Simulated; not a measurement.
**BFH6Si2 (SMILES B[SiH2][SiH2]F): density, localisation and related maps**

```xyz
10

B    -1.5688   -0.6283   -1.4661
F    -0.4729    1.4658   -4.6757
Si    0.0155    0.6058   -1.5121
Si   -0.2831    2.1924   -3.2356
H    -2.5683   -0.3188   -0.8886
H    -1.5690   -1.6621   -2.0645
H     0.1436    1.4405   -0.2789
H     1.3191   -0.0819   -1.7394
H     0.9055    3.0862   -3.3199
H    -1.4909    3.0243   -2.9758
```

Geometry: B3LYP/6-31G*.

Computed with isolated molecule in a Gaussian basis; Kohn-Sham density functional theory, functional PBE0.

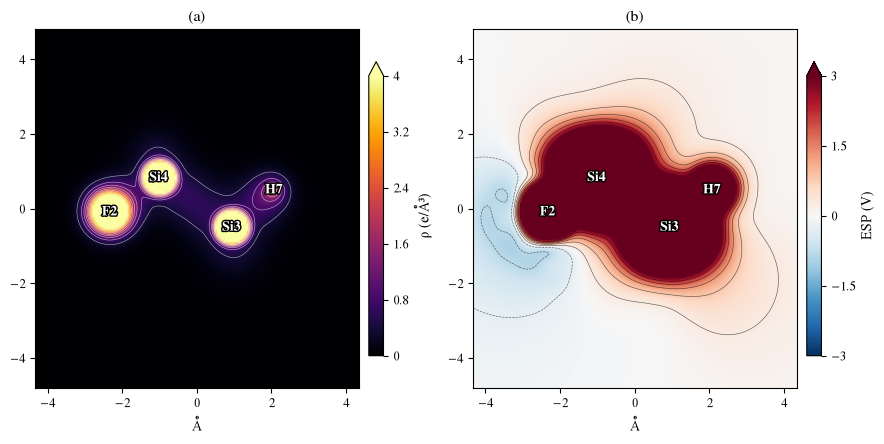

Figure 1. (a) electron density; (b) molecular electrostatic potential on the plane of atoms F2, Si4 and Si3.

> What does the map show?

The section cuts through F, Si and H sites.
Si–F (1.62 Å): ρ at the midpoint is about 1.1 e/Å³.
Si–Si (2.36 Å): ρ is about 0.61 e/Å³ halfway.
Si–H (1.49 Å): ρ at the midpoint is about 0.77 e/Å³.
In this plane, outside the dense part of the molecule, the potential is most negative (−0.9 V) near F2.

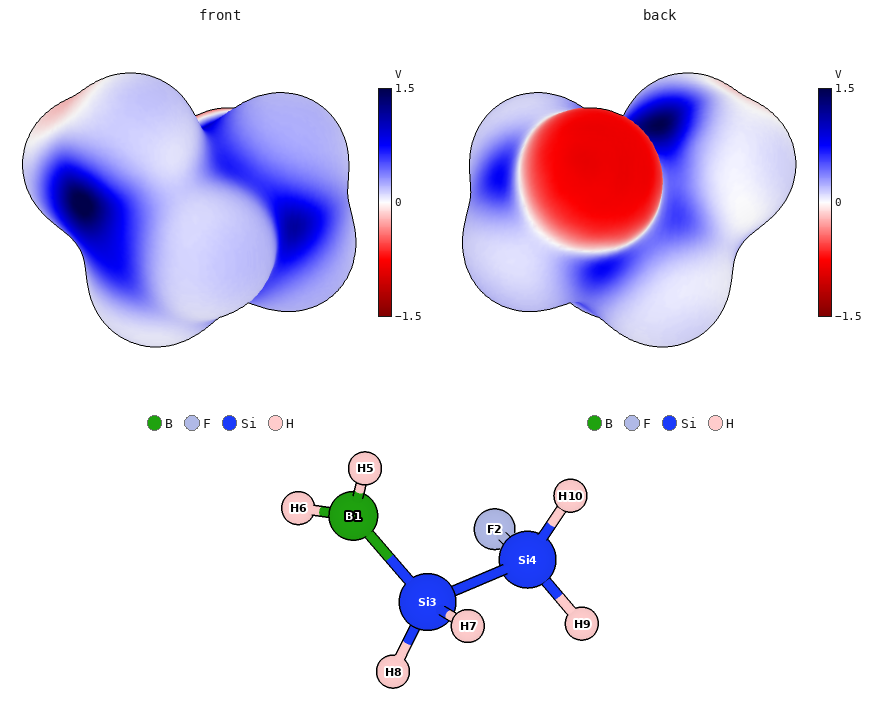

Figure 2. The molecular electrostatic potential painted on the density surface at 0.001 e/bohr³, seen from the front and from behind; red is negative and blue positive. The bare structure is drawn below in the same view.

> Which sites attract a positive test charge, and which a negative one?

A positive charge is drawn to the negative regions and a negative charge to the positive ones. The most negative region (about −0.9 V) lies over F2, the most positive (about +1.5 V) over B1.

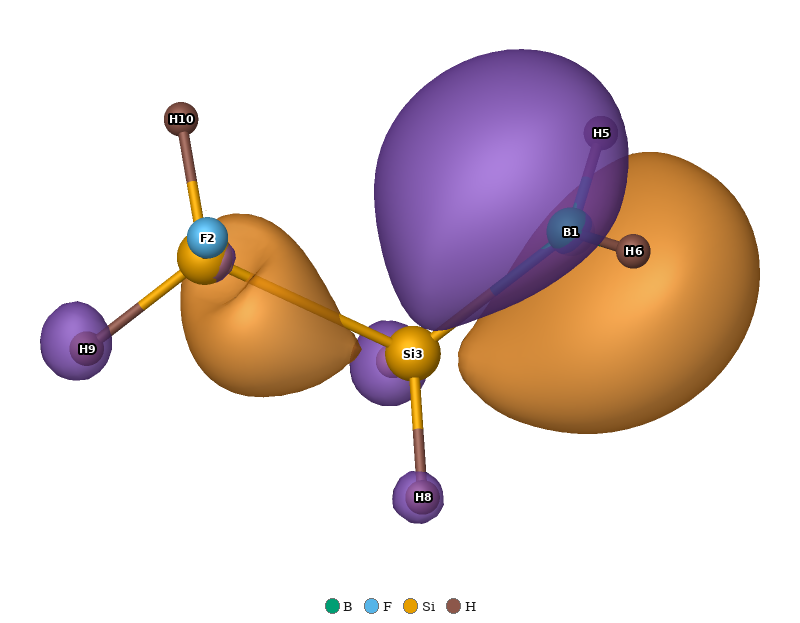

Figure 3. The LUMO at ±0.1 Å⁻³ᐟ² (orange and purple are the two phases), seen at an oblique angle.

> What is the character of this orbital?

It lies mainly on B1 (about 60 %), Si3 (about 15 %), Si4 (about 10 %), H6 (about 5 %) and H5 (about 5 %). Its energy is −2.66 eV.

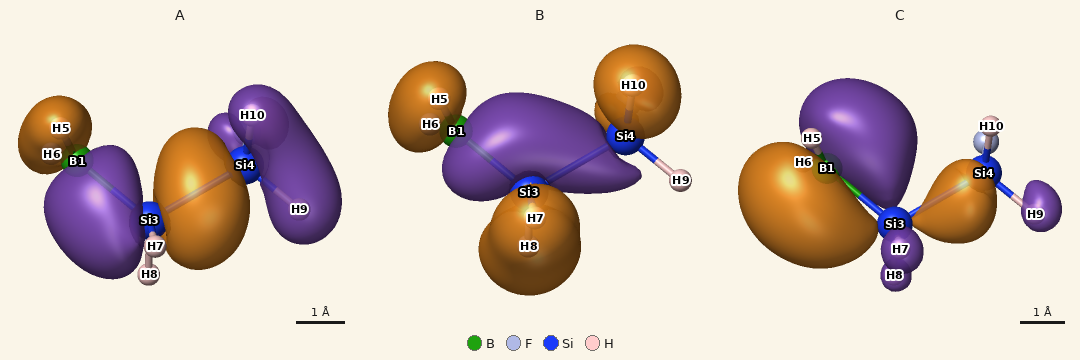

Figure 4. Three frontier orbitals at ±0.08 Å⁻³ᐟ² (orange and purple are the two phases), in no order.

> Order the three orbitals by energy and name them.

B is the HOMO−1 (−8.95 eV). Its weight (Hirshfeld) is mainly on Si3 (about 35 %), B1 (about 20 %), H8 (about 10 %), Si4 (about 10 %), H7 (about 5 %) and H10 (about 5 %). A is the HOMO (−8.12 eV). By Hirshfeld shares it lies mainly on Si3 (about 35 %), Si4 (about 25 %), B1 (about 20 %) and H9 (about 5 %). C is the LUMO (−2.66 eV). Its weight (Hirshfeld) is mainly on B1 (about 60 %), Si3 (about 15 %), Si4 (about 10 %), H6 (about 5 %) and H5 (about 5 %).

> What is the HOMO–LUMO gap?

5.46 eV between the orbital energies.

Run time: the run behind this (10 atoms in its input) needed 13 s (wall time) on one thread of Arm Neoverse V2. The command was `dft run input.yaml --threads 1 --pin off --max-ram 2610MiB --events-out events.jsonl --progress --plain --runs-dir runs`. The host was shared, and the program was a development build.
